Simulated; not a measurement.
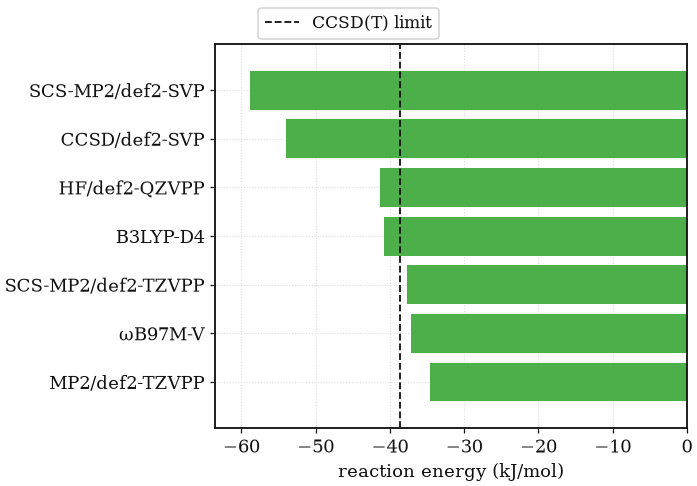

Electronic reaction energy of CH₃Cl₃Sn ([CH3][Sn]([Cl])([Cl])[Cl]) + SiH₄O₄ (O[Si](O)(O)O) → SnSiH₃O₄Cl₃ (O[Si](O)(O)[O][Sn]([Cl])([Cl])[Cl]) + CH₄ (C) (SMILES in brackets) at several levels (functionals in def2-TZVPP unless a basis is named), isolated molecules at PBE0-D4 triple-zeta geometries, minima by their frequencies, no zero-point or thermal terms. The line is frozen-core CCSD(T) at the basis limit (MP2 extrapolated from triple and quadruple zeta, plus CCSD(T) less MP2 in a smaller set). The distance of SCS-MP2/def2-SVP, CCSD/def2-SVP, SCS-MP2/def2-TZVPP and MP2/def2-TZVPP to the limit includes basis error. Core potentials past Kr.

Question: What do zero-point energy and temperature add?

Answer: Zero-point change −3.0 kJ/mol; at 298.15 K and 1 bar the CCSD(T) limit plus thermal terms gives an enthalpy of reaction of −38.6 and a free energy of −33.5 kJ/mol (harmonic PBE0-D4 modes, ideal gas).

Question: Give the values.

Answer:
| level | kJ/mol | less CCSD(T) limit |
| --- | --- | --- |
| SCS-MP2/def2-SVP | −58.8 | −20.2 |
| CCSD/def2-SVP | −54.0 | −15.4 |
| HF/def2-QZVPP | −41.3 | −2.7 |
| B3LYP-D4 | −40.8 | −2.2 |
| SCS-MP2/def2-TZVPP | −37.7 | 0.9 |
| ωB97M-V | −37.1 | 1.5 |
| MP2/def2-TZVPP | −34.7 | 4.0 |
| CCSD(T) limit | −38.6 | 0.0 |

Note: outer-core shells are correlated without core-valence functions, which makes the correlated values less sure; spin-orbit coupling is left out, and with Sn it can shift these values; one conformer of each flexible molecule.
